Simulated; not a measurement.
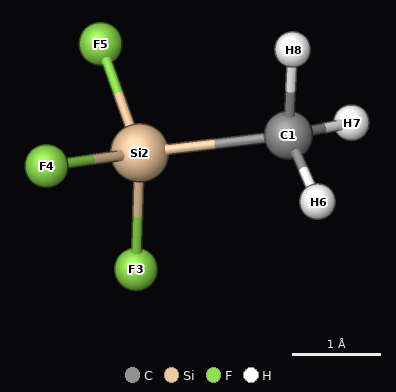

Starting structure of CH$_{3}$F$_{3}$Si (coarse preliminary run). Style: ball-and-stick. Shown from a free direction.

The start comes from a force field.

Computed with an electronic-structure code, RKS PBE-D4/def2-SVP.

The input:
```yaml
crystal:
  periodic: [false, false, false]
  atoms:
    - {symbol: C, position_ang: [-0.758200, -0.223500, 0.529900]}
    - {symbol: Si, position_ang: [0.704000, 0.145300, -0.471300]}
    - {symbol: F, position_ang: [1.927600, -0.571700, 0.205400]}
    - {symbol: F, position_ang: [0.584400, -0.413900, -1.956600]}
    - {symbol: F, position_ang: [0.972100, 1.719500, -0.555200]}
    - {symbol: H, position_ang: [-1.015100, -1.235100, 0.582400]}
    - {symbol: H, position_ang: [-0.677800, 0.203500, 1.543200]}
    - {symbol: H, position_ang: [-1.644900, 0.318800, 0.066300]}
basis:
  gaussian: {orbitals: def2-SVP}
hamiltonian: {xc: pbe, dispersion: d4}
relax: {f_tol: 0.03, max_steps: 200}
```

Predict the outcome.

The energy falls by 4.81 kcal/mol in 4 geometry steps. Largest force component: 2.9 eV/Å at the start, 0.0066 eV/Å at the end. The atom that moves furthest after the best rigid fit is F3 (0.085 Å). By element the largest moves are F 0.085 Å, C 0.069 Å, H 0.049 Å, Si 0.013 Å. Among the contacts that change: C1–H6 1.045 → 1.108 Å, Si2–F3 1.571 → 1.620 Å, C1–Si2 1.810 → 1.844 Å, C1–H8 1.138 → 1.108 Å. Among the angles between lasting bonds that change: C1–Si2–F3 107.3° → 111.8°, Si2–C1–H6 115.1° → 110.6°, H7–C1–H8 104.3° → 108.4°.

The structure at the end:

```xyz
8

C    -0.8158   -0.1851    0.5307
Si    0.7060    0.1420   -0.4588
F     2.0116   -0.5627    0.1927
F     0.5734   -0.4167   -1.9740
F     1.0261    1.7269   -0.5651
H    -1.0174   -1.2733    0.5862
H    -0.6984    0.2016    1.5626
H    -1.6934    0.3102    0.0698
```

After the run, drawn alike:

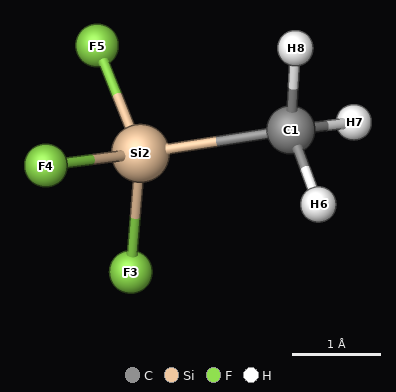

The run behind this (8 atoms in its input) took 4.8 s of wall time on 2 threads (processor not recorded). The program was a development build.
